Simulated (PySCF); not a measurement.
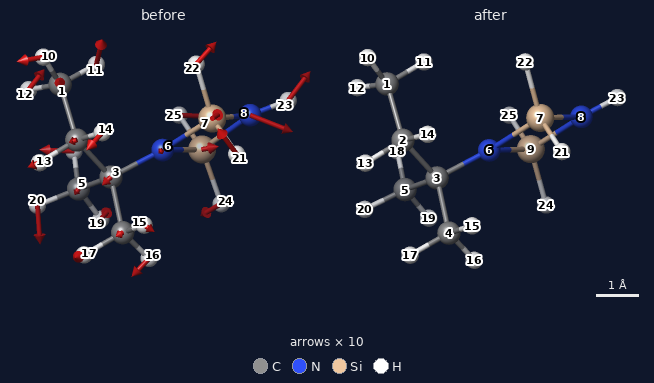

The structure of C5H16N2Si2 before (left) and after (right) a relaxation, at one scale. The red arrows give the displacements, 10 times their true length.

The picture is a ball-and-stick view, seen at a tilt.

The start comes from GFN2-xTB.

Theory: PySCF, PBE0-D3(BJ)/def2-SVP geometry optimisation, gas phase. 

Question: What changed between the two?

Answer: The largest moves after the best rigid fit, 0.11 Å, are those of N8 and H11. Largest moves by element: N 0.11 Å, H 0.11 Å, Si 0.06 Å, C 0.03 Å. Some distances before and after: Si7–H21 1.464 → 1.499 Å, C3–N6 1.438 → 1.456 Å, C2–H14 1.093 → 1.106 Å, C1–H10 1.088 → 1.100 Å. Among the angles between lasting bonds that change: H24–Si9–H25 112.4° → 106.6°, N6–Si9–N8 83.2° → 86.8°, Si7–N8–Si9 97.0° → 93.5°. Over 8 geometry steps the energy falls by 0.227 eV. Cost: 4.5 min on 1 thread of AMD EPYC 7R43 64-Core Processor (shared host).
